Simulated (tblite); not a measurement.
Geometry relaxation of BSi3H7O4

- system: BSi3H7O4, SMILES B[Si]1(O)O[SiH2]O[SiH2]O1
- method: GFN2-xTB geometry optimisation, gas phase (tblite 0.8.0)

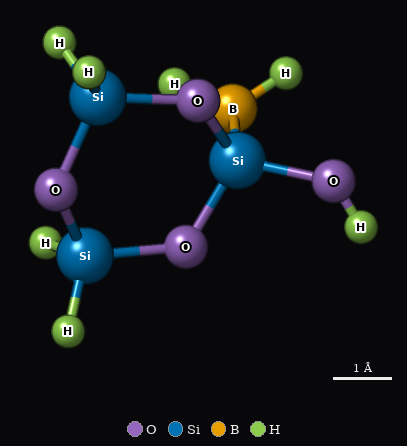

*The input geometry (ball-and-stick view, seen at a tilt).*

### Input file
```
{"job": {"kind": "relax", "xc": "GFN2-xTB", "basis": "xTB"}, "charge": 0, "multiplicity": 1}
O     -0.405525     0.204091    -1.097173
Si    -1.838908     1.195220    -0.684002
O     -2.006997     1.302898     1.055830
Si    -0.633911     1.336704     2.187214
O      0.698128     0.317335     1.561703
Si     1.074828     0.143853    -0.158293
O      1.846817    -1.420700    -0.414178
B      2.268385     1.592260    -0.727217
H     -1.684636     2.468242    -1.236642
H     -3.027894     0.564530    -1.193472
H     -0.185551     2.679909     2.383344
H     -1.040310     0.820223     3.464873
H      1.783880    -1.971059    -1.190804
H      1.940888     2.647627    -0.460160
H      3.387018     1.351841    -0.655753
```

The first line tells a small driver script what to run in tblite; the rest is the geometry in Å.

Command:
```bash
OMP_NUM_THREADS=1 python <driver script> task.json out
```

### What the program printed
```
step      E/eV     max force
  0    -722.08063    3.863
  1    -722.84918    2.310
  2    -723.52831    1.931
  3    -723.68727    1.008
  4    -723.87643    1.090
  5    -723.92900    0.672
  6    -724.00672    0.625
  7    -724.05285    0.693
  8    -724.12588    0.699
  9    -724.15618    0.604
 10    -724.18249    0.482
 11    -724.20164    0.418
 12    -724.22234    0.439
 13    -724.23486    0.252
 14    -724.23899    0.119
 15    -724.24048    0.125
 16    -724.24310    0.143
 17    -724.24726    0.221
 18    -724.25312    0.259
 19    -724.25882    0.215
 20    -724.26344    0.158
 21    -724.26740    0.172
 22    -724.27136    0.164
 23    -724.27616    0.197
 24    -724.28192    0.184
 25    -724.28750    0.164
 26    -724.29132    0.162
 27    -724.29369    0.123
 28    -724.29556    0.108
 29    -724.29748    0.106
 30    -724.29992    0.138
 31    -724.30261    0.138
 32    -724.30507    0.114
 33    -724.30703    0.114
 34    -724.30859    0.109
 35    -724.31026    0.110
 36    -724.31234    0.119
 37    -724.31456    0.111
 38    -724.31652    0.098
 39    -724.31807    0.092
 40    -724.31968    0.103
 41    -724.32189    0.133
 42    -724.32393    0.287
 43    -724.32672    0.158
 44    -724.32869    0.094
 45    -724.33002    0.088
 46    -724.33090    0.092
 47    -724.33375    0.144
 48    -724.33522    0.178
 49    -724.33695    0.099
 50    -724.33812    0.130
 51    -724.33886    0.106
 52    -724.33964    0.112
 53    -724.34090    0.082
 54    -724.34239    0.167
 55    -724.34440    0.173
 56    -724.34588    0.153
 57    -724.34854    0.116
 58    -724.35100    0.117
 59    -724.35599    0.225
 60    -724.36237    0.332
 61    -724.36925    0.313
 62    -724.34204    1.587
 63    -724.37664    0.115
 64    -724.37901    0.105
 65    -724.38308    0.305
 66    -724.38452    0.248
 67    -724.38875    0.107
 68    -724.38970    0.112
 69    -724.39145    0.134
 70    -724.39298    0.122
 71    -724.39539    0.147
 72    -724.39701    0.141
 73    -724.39748    0.249
 74    -724.39881    0.071
 75    -724.39941    0.075
 76    -724.40038    0.071
 77    -724.40090    0.066
 78    -724.40174    0.091
 79    -724.40250    0.128
 80    -724.40347    0.131
 81    -724.40417    0.105
 82    -724.40500    0.076
 83    -724.40613    0.076
 84    -724.40750    0.078
 85    -724.40850    0.060
 86    -724.40894    0.070
 87    -724.40914    0.080
 88    -724.40945    0.040
 89    -724.40999    0.082
 90    -724.41058    0.105
 91    -724.41096    0.068
 92    -724.41113    0.028
 93    -724.41121    0.021
 94    -724.41131    0.020
 95    -724.41141    0.016
 96    -724.41148    0.015
 97    -724.41152    0.020
 98    -724.41156    0.028
 99    -724.41162    0.032
100    -724.41168    0.027
101    -724.41173    0.017
102    -724.41177    0.014
103    -724.41180    0.012
104    -724.41184    0.017
105    -724.41187    0.019
106    -724.41189    0.018
107    -724.41191    0.018
108    -724.41193    0.019
109    -724.41196    0.021
110    -724.41200    0.020
111    -724.41204    0.019
112    -724.41208    0.016
113    -724.41213    0.016
114    -724.41220    0.024
115    -724.41229    0.030
116    -724.41240    0.025
117    -724.41249    0.021
118    -724.41255    0.019
119    -724.41261    0.017
120    -724.41266    0.020
121    -724.41270    0.018
122    -724.41272    0.014
123    -724.41274    0.010
124    -724.41274    0.006
```

### Trajectory as extended XYZ (Å, eV, eV/Å), 7 of the 26 frames kept, from step=0 to step=124
```
15
Properties=species:S:1:pos:R:3:forces:R:3 step=0 energy=-722.08063
O    -0.4055    0.2041   -1.0972   -0.7730   1.4640   2.0670
Si   -1.8389    1.1952   -0.6840    1.8570  -2.5600   2.2190
O    -2.0070    1.3029    1.0558    2.7000  -0.1010  -0.8270
Si   -0.6339    1.3367    2.1872   -0.0100  -2.0130  -2.5770
O     0.6981    0.3173    1.5617   -1.8410   1.4410  -1.5440
Si    1.0748    0.1439   -0.1583   -0.9000  -1.6900  -0.1540
O     1.8468   -1.4207   -0.4142   -1.1250   2.1050   0.8030
B     2.2684    1.5923   -0.7272   -0.3860  -1.0160   1.4510
H    -1.6846    2.4682   -1.2366    0.4210   1.3680  -0.4280
H    -3.0279    0.5645   -1.1935   -0.0960  -0.4290   0.0970
H    -0.1856    2.6799    2.3833    0.2690   0.5960  -0.3150
H    -1.0403    0.8202    3.4649   -0.2180  -0.4980   0.0340
H     1.7839   -1.9711   -1.1908   -0.3380   0.3150   0.0440
H     1.9409    2.6476   -0.4602   -0.1990   0.9760  -0.3420
H     3.3870    1.3518   -0.6558    0.6410   0.0430  -0.5290
15
Properties=species:S:1:pos:R:3:forces:R:3 step=20 energy=-724.26344
O    -0.3720    0.3409   -1.0051   -0.0920   0.0110  -0.0570
Si   -1.7236    1.1499   -0.6328    0.0090   0.0390   0.0100
O    -1.8053    1.3742    0.9783    0.1550   0.0120  -0.0040
Si   -0.6004    1.2583    2.0666    0.0600   0.0470   0.0320
O     0.6317    0.4100    1.4454   -0.0910  -0.0870   0.0650
Si    1.0183    0.2067   -0.1311   -0.0390  -0.0110   0.0110
O     1.4564   -1.3602   -0.2025    0.0370   0.0150   0.0300
B     2.2775    1.6269   -0.5431    0.0650   0.0080  -0.1340
H    -1.5978    2.4655   -1.2549   -0.0740  -0.0220   0.0100
H    -2.8524    0.3058   -0.9779    0.0300  -0.0320   0.0020
H    -0.0628    2.6067    2.2616   -0.1210  -0.0440   0.0920
H    -1.1059    0.4980    3.1988    0.0040   0.0410  -0.1100
H     1.5514   -1.7965   -1.0444   -0.0440   0.0110   0.0330
H     1.9633    2.7512   -0.5626   -0.0190   0.0090   0.0270
H     3.3980    1.3957   -0.7611    0.1200   0.0030  -0.0050
15
Properties=species:S:1:pos:R:3:forces:R:3 step=40 energy=-724.31968
O    -0.2987    0.4441   -1.0374   -0.0710   0.0620  -0.0010
Si   -1.6978    1.1580   -0.6486   -0.1000  -0.0130   0.0190
O    -1.6992    1.5810    0.9219    0.0380  -0.0400  -0.0010
Si   -0.6184    1.2586    2.0920   -0.0240  -0.0120   0.0260
O     0.6490    0.4870    1.4469    0.0270   0.0170   0.0210
Si    1.0633    0.2713   -0.1218    0.0030  -0.0530  -0.0510
O     1.4609   -1.3080   -0.1792    0.0410  -0.0310   0.0080
B     2.3639    1.6304   -0.6102    0.0500   0.0100   0.0480
H    -1.8182    2.4216   -1.3674    0.0450  -0.0850  -0.0150
H    -2.7137    0.1300   -0.8303   -0.0100   0.0450  -0.0130
H    -0.1531    2.5521    2.5769   -0.0120  -0.0120  -0.0070
H    -1.2265    0.3328    3.0336   -0.0130   0.0030  -0.0140
H     1.3242   -1.8398   -0.9592   -0.0440   0.0810   0.0390
H     2.0717    2.7624   -0.6171    0.0650  -0.0170  -0.0280
H     3.4689    1.3513   -0.8647    0.0050   0.0450  -0.0320
15
Properties=species:S:1:pos:R:3:forces:R:3 step=60 energy=-724.36237
O    -0.2660    0.5062   -1.0229    0.1240  -0.0020  -0.0340
Si   -1.7020    1.1454   -0.6594   -0.1890  -0.1900   0.1950
O    -1.7192    1.5376    0.9188    0.0200   0.0950   0.0150
Si   -0.6484    1.2248    2.1004   -0.1380  -0.1750   0.0980
O     0.6923    0.5972    1.4461    0.0290  -0.0480  -0.1000
Si    1.1187    0.3576   -0.1262   -0.0040   0.0840  -0.0470
O     1.5688   -1.1949   -0.3203   -0.0830  -0.0400  -0.0480
B     2.4798    1.6478   -0.6384    0.1040   0.0480  -0.0740
H    -1.8990    2.3528   -1.4353    0.0580   0.1200   0.0030
H    -2.7055    0.0941   -0.7882    0.0520  -0.0230  -0.0910
H    -0.3179    2.5019    2.7053    0.0420   0.0720  -0.0170
H    -1.2195    0.1896    2.9623    0.0440   0.0840  -0.0930
H     0.9509   -1.8322   -0.6795    0.0480   0.0310   0.1210
H     2.2979    2.8005   -0.6548   -0.0780   0.0160   0.0390
H     3.5452    1.3047   -0.9727   -0.0270  -0.0740   0.0340
15
Properties=species:S:1:pos:R:3:forces:R:3 step=85 energy=-724.40850
O    -0.2675    0.6309   -1.0811    0.0230  -0.0160   0.0150
Si   -1.7392    1.1581   -0.6652    0.0140  -0.0020  -0.0250
O    -1.7886    1.3817    0.9425   -0.0370   0.0360   0.0160
Si   -0.6458    1.1670    2.0764   -0.0090  -0.0160   0.0450
O     0.6922    0.5840    1.3801   -0.0200  -0.0130  -0.0100
Si    1.1137    0.4038   -0.2052   -0.0220   0.0040   0.0040
O     1.5445   -1.1523   -0.4035   -0.0400   0.0170  -0.0270
B     2.5188    1.6582   -0.6723   -0.0150  -0.0310   0.0300
H    -1.9402    2.4615   -1.2821    0.0100  -0.0150   0.0080
H    -2.6799    0.0882   -0.9658    0.0060  -0.0040  -0.0050
H    -0.3187    2.4821    2.6084   -0.0200   0.0030   0.0150
H    -1.1554    0.1440    2.9810    0.0450   0.0180  -0.0360
H     0.9111   -1.8571   -0.2721    0.0270  -0.0070   0.0100
H     2.3521    2.8126   -0.6453    0.0140   0.0160  -0.0190
H     3.5790    1.2705   -0.9605    0.0240   0.0090  -0.0210
15
Properties=species:S:1:pos:R:3:forces:R:3 step=105 energy=-724.41187
O    -0.2641    0.6734   -1.0835    0.0020   0.0020  -0.0010
Si   -1.7456    1.1684   -0.6644   -0.0050  -0.0100  -0.0010
O    -1.7986    1.4093    0.9424   -0.0010   0.0000  -0.0010
Si   -0.6647    1.1558    2.0783   -0.0020  -0.0020   0.0060
O     0.6825    0.6021    1.3753    0.0040   0.0040   0.0060
Si    1.1118    0.4282   -0.2081   -0.0050  -0.0010   0.0020
O     1.5311   -1.1289   -0.4174    0.0130   0.0050   0.0060
B     2.5430    1.6475   -0.6876    0.0000   0.0010  -0.0020
H    -1.9725    2.4620   -1.2891    0.0020   0.0040   0.0030
H    -2.6607    0.0728   -0.9542   -0.0010   0.0060  -0.0070
H    -0.3638    2.4542    2.6624   -0.0020   0.0030   0.0040
H    -1.1561    0.0914    2.9414    0.0030  -0.0010  -0.0050
H     0.9344   -1.8418   -0.1948   -0.0100  -0.0160  -0.0010
H     2.4098    2.8068   -0.6764    0.0000   0.0070  -0.0030
H     3.5897    1.2320   -0.9892    0.0010  -0.0030  -0.0050
15
Properties=species:S:1:pos:R:3:forces:R:3 step=124 energy=-724.41274
O    -0.2586    0.6728   -1.0763    0.0020   0.0050   0.0010
Si   -1.7408    1.1731   -0.6658    0.0010  -0.0020   0.0010
O    -1.8091    1.3852    0.9444   -0.0020  -0.0020  -0.0010
Si   -0.6766    1.1452    2.0851   -0.0010   0.0000  -0.0020
O     0.6948    0.6533    1.3831   -0.0030  -0.0040  -0.0010
Si    1.1177    0.4415   -0.1971   -0.0050  -0.0010   0.0020
O     1.5310   -1.1215   -0.3751    0.0050   0.0030   0.0010
B     2.5513    1.6422   -0.7148   -0.0030  -0.0010  -0.0030
H    -1.9536    2.4796   -1.2698    0.0040  -0.0010   0.0020
H    -2.6603    0.0910   -0.9890    0.0030   0.0010   0.0030
H    -0.4196    2.4393    2.6983    0.0000   0.0010   0.0010
H    -1.1437    0.0480    2.9207   -0.0030   0.0020   0.0010
H     0.9262   -1.8294   -0.1570   -0.0020  -0.0030   0.0000
H     2.4331    2.8031   -0.7128   -0.0010   0.0040  -0.0010
H     3.5843    1.2097   -1.0386    0.0050  -0.0010  -0.0030
```

### Key numbers

```json
{"quantity": "outcome", "value": "converged"}
{"quantity": "total energy", "value": "−724.4127 eV"}
{"quantity": "hardware", "value": "1 CPU thread, shared host"}
{"quantity": "wall time", "value": "4.1 s"}
{"quantity": "peak memory", "value": "0.18 GiB"}
```

Hardware used: one thread of Arm Neoverse V2. The machine was shared with other jobs.
